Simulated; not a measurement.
A series of calculations on C2H8OSSi

**1. Relaxation**

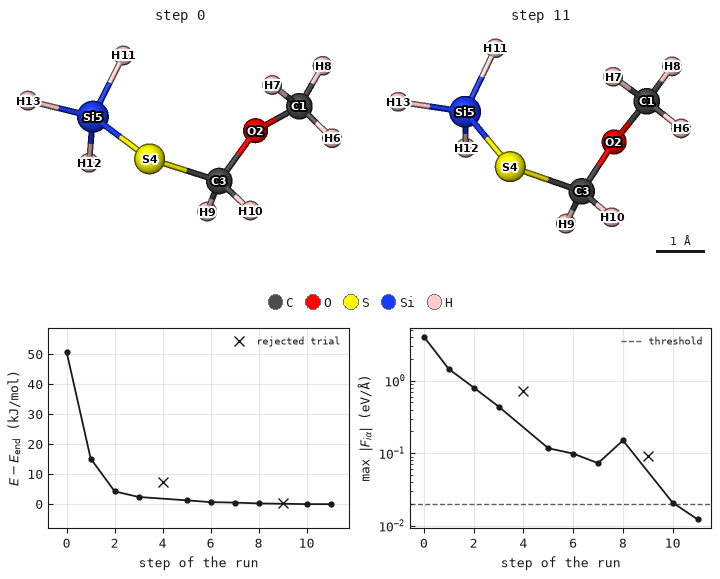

First and last geometry of a relaxation of C$_{2}$H$_{8}$OSSi, with the history of the run. The picture is a ball-and-stick view, seen at a tilt.

The run was meant to prepare an end point of a later path (hydrogen shift) calculation, from a guessed geometry; whether the relaxed structure still is that end point isn't judged here.

Theory: UKS PBE-D4/6-31G* in the program. Settings: collinear spin; force threshold 0.02 eV/Å; at most 50 steps.

**Read the history and describe the run.**

It converged. After 9 accepted moves (11 points after the start) the energy has fallen by 50.7 kJ/mol. Largest force component: 4 eV/Å at the start, 0.012 eV/Å at the end. The line search rejected the trial steps at points 4, 9 of the run, counted from 0. The atom that moves furthest after the best rigid fit is H7 (0.53 Å). By element the largest moves are H 0.53 Å, C 0.32 Å, Si 0.29 Å, O 0.26 Å, S 0.22 Å. Some distances before and after: C3–S4 1.741 → 1.880 Å, C1–H6 1.021 → 1.109 Å, S4–Si5 2.113 → 2.156 Å, O2–C3 1.426 → 1.397 Å. Bond angles that change, for instance: S4–C3–H10 113.2° → 104.4°, C3–S4–Si5 105.3° → 97.1°, H9–C3–H10 105.0° → 110.1°.

**2. Relaxation**

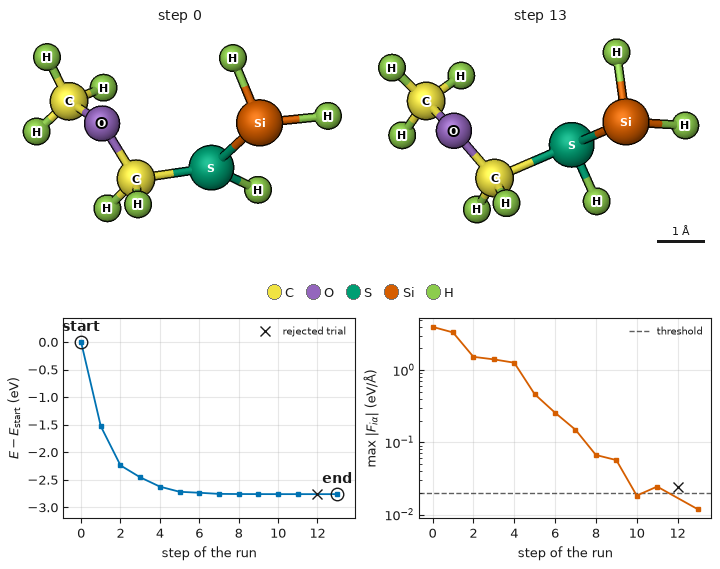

First and last geometry of a relaxation of C$_{2}$H$_{8}$OSSi, with the history of the run. A ball-and-stick model, seen at a tilt.

The run was meant to prepare an end point of a later path (hydrogen shift) calculation, from a guessed geometry; whether the relaxed structure still is that end point isn't judged here.

Level of theory: UKS PBE-D4/6-31G* in the program.

Input
```yaml
crystal:
  periodic: [false, false, false]
  atoms:
    - { symbol: C, position_ang: [-0.6992, -1.0033, 1.788] }
    - { symbol: O, position_ang: [0.2889, -0.2393, 1.128] }
    - { symbol: C, position_ang: [0.6772, -0.8461, -0.1021] }
    - { symbol: S, position_ang: [-0.2461, -0.3818, -1.503] }
    - { symbol: Si, position_ang: [0.0732, 1.6959, -1.7181] }
    - { symbol: H, position_ang: [-0.4079, -1.9482, 2.0406] }
    - { symbol: H, position_ang: [-1.6129, -1.0137, 1.1499] }
    - { symbol: H, position_ang: [-0.9706, -0.4112, 2.6895] }
    - { symbol: H, position_ang: [1.7448, -0.5156, -0.2386] }
    - { symbol: H, position_ang: [0.7315, -1.9372, 0.0389] }
    - { symbol: H, position_ang: [-0.5401, 2.4439, -0.5433] }
    - { symbol: H, position_ang: [-0.74868, -0.77523, -2.72653] }
    - { symbol: H, position_ang: [-0.5783, 2.2049, -2.9877] }
magnetization:
  spin_polarized: true
basis:
  gaussian: { orbitals: "6-31G*" }
hamiltonian:
  xc: pbe
  dispersion: d4
relax:
  f_tol: 0.02
  max_steps: 50
```

Run as
```bash
dft run input.yaml --threads 2 --pin off --max-ram 3072MiB --backend cpu --events-out ev --progress --plain --runs-dir out
```

Question: Did the run converge, and what did it change?

Answer: It converged. After 12 accepted moves (13 points after the start) the energy has fallen by 2.759 eV. The largest force component goes from 4 to 0.012 eV/Å. The line search rejected the trial step at point 12 of the run, counted from 0. The largest move after the best rigid fit is that of H12, 0.68 Å. By element the largest moves are H 0.68 Å, S 0.50 Å, Si 0.40 Å, O 0.23 Å, C 0.06 Å. Near-neighbour distances that change, for instance: S4–Si5 2.113 → 2.396 Å, C3–S4 1.741 → 1.919 Å, C1–H6 1.021 → 1.108 Å, O2–C3 1.426 → 1.377 Å. Among the angles between lasting bonds that change: C3–S4–H12 146.2° → 94.8°, S4–Si5–H13 110.5° → 84.8°, S4–Si5–H11 110.1° → 87.3°.

**3. Path**

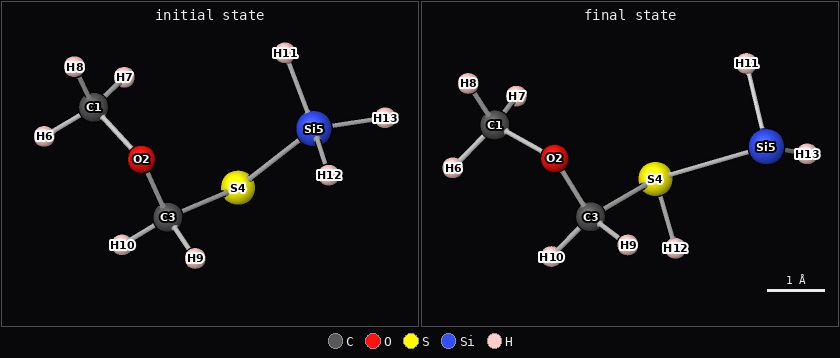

The two relaxed end points of a path for C₂H₈OSSi. Style: ball-and-stick. Shown at a tilt.

The calculation used UKS PBE-D4/6-31G* in the program.

Run with 7 movable images; climbing image; force threshold 0.05 eV/Å; iteration limit 60.

Start:
```xyz
13

C    -0.6938   -0.7269    1.6364
O     0.5366   -0.2915    1.0566
C     0.8678   -0.9710   -0.1185
S    -0.2234   -0.5806   -1.5985
Si   -0.0613    1.5670   -1.4912
H    -0.6634   -1.8121    1.8609
H    -1.5481   -0.5229    0.9640
H    -0.8122   -0.1609    2.5718
H     1.8996   -0.6797   -0.3644
H     0.7982   -2.0716   -0.0066
H    -0.8902    2.1709   -0.3970
H     1.3721    1.9650   -1.2913
H    -0.5613    2.0796   -2.8076
```

End:
```xyz
13

C    -0.7030   -1.0378    1.7549
O     0.4184   -0.2476    1.3459
C     0.8988   -0.5611    0.0938
S    -0.2695    0.1163   -1.2693
Si    0.4545    2.3935   -1.4497
H    -0.4647   -2.1192    1.7101
H    -1.5902   -0.8356    1.1253
H    -0.9186   -0.7492    2.7934
H     1.8565   -0.0360   -0.0459
H     0.9808   -1.6519   -0.0893
H    -0.8834    2.7943   -0.7973
H     0.4248   -0.4384   -2.2993
H    -0.1840    2.3378   -2.8579
```

> Predict the minimum-energy path and its barrier.

Forward barrier 2.49 eV, backward barrier 0.40 eV, with image 5 at the top; the reaction energy is +2.08 eV. A hydrogen atom shifts from one atom to another. Breaking: Si5–H12 (1.50 → 1.86 at the top → 2.96 Å). Forming: S4–H12 (3.02 → 1.46 at the top → 1.36 Å). The band converged in 27 iterations. The largest component of the band force went from 9.9 to 0.028 eV/Å. The climbing image converged on the top of the path. Its vibrational analysis gives one imaginary mode (353i cm⁻¹), as a transition state must have.

Energies of the converged images:

```tsv
image	path (Å)	E (eV)
0	0.00	0.000
1	0.46	0.014
2	0.91	0.183
3	1.37	1.000
4	1.83	2.190
5	2.29	2.487
6	3.43	2.101
7	4.57	2.087
8	5.71	2.083
```

The geometry at the top of the path:

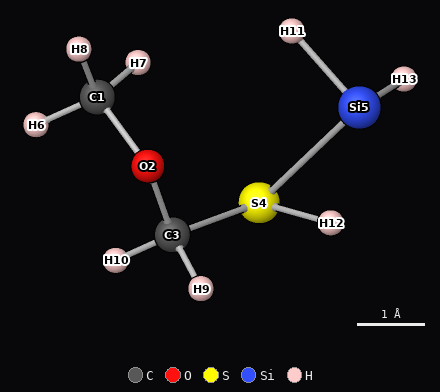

The run took 5.7 min on 2 threads of Intel(R) Xeon(R) Gold 6455B (Sapphire Rapids) (shared host), peak memory 0.23 GiB.
